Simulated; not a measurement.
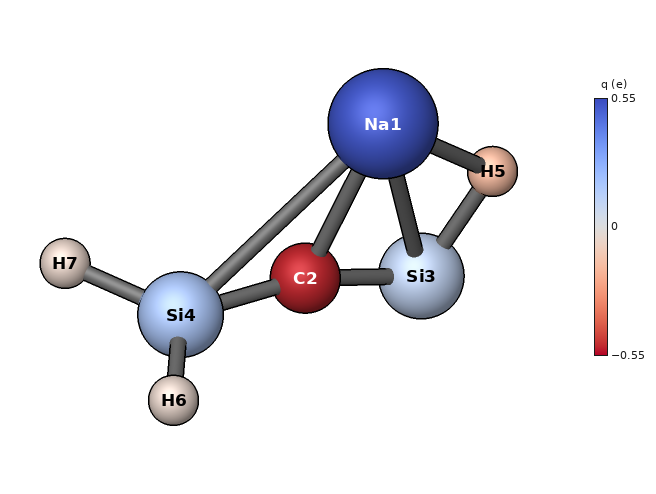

Atoms are coloured by their Mulliken charges. Computed geometry: PBE-D4/def2-SVP optimisation. No frequency run is at hand to confirm it as a minimum. Properties computed with RKS PBE-D4/def2-SVP.

### Which atom carries the highest charge (most positive or least negative)?

Na1 (0.52 e).

### And the lowest?

C2 (−0.51 e).

List the Mulliken charges.

```json
{"atom": "Na1", "value (e)": "0.52"}
{"atom": "C2", "value (e)": "−0.51"}
{"atom": "Si3", "value (e)": "0.10"}
{"atom": "Si4", "value (e)": "0.17"}
{"atom": "H5", "value (e)": "−0.17"}
{"atom": "H6", "value (e)": "−0.05"}
{"atom": "H7", "value (e)": "−0.05"}
```

Mulliken values depend strongly on the basis set and can even reverse the polarity of a bond.

The run behind this (7 atoms in its input) took 72 s (wall time) on 2 threads of Arm Neoverse V1. The host was shared, and the program was a development build.
